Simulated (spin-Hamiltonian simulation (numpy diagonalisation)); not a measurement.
# EPR of a silicon-centred radical at 9.4 and 24 GHz

Powder spectra of a silicon-centred radical, simulated with one spin Hamiltonian at two microwave frequencies and drawn against g in place of the field. Parameters: spin S = 1/2; g⊥ = 2.0075 and g∥ = 2.0015; A⊥(²⁹Si) = −764 MHz and A∥(²⁹Si) = −950 MHz for the 4.7 % of Si atoms that are ²⁹Si. The lines are 0.22 and 0.23 mT wide in this order (peak to peak).

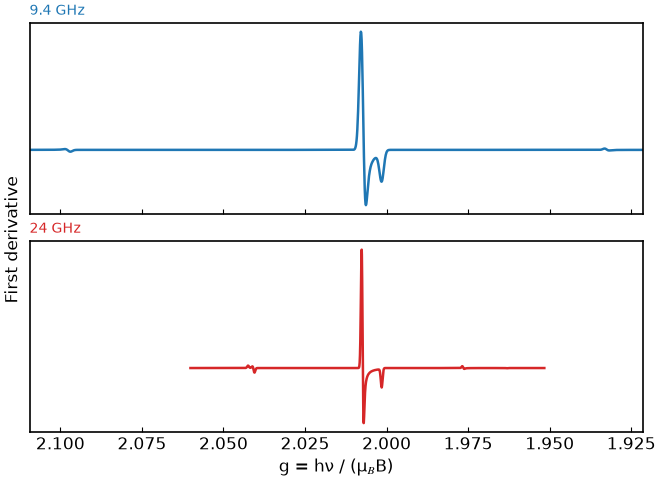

On this scale the two ends of the g tensor, 2.0075 and 2.0015, stay in place. In field they move apart in proportion to the frequency: 1.00 mT at 9.4 GHz and 2.56 mT at 24 GHz. The weak lines beside the main signal come from the 4.7 % of Si atoms that are ²⁹Si.
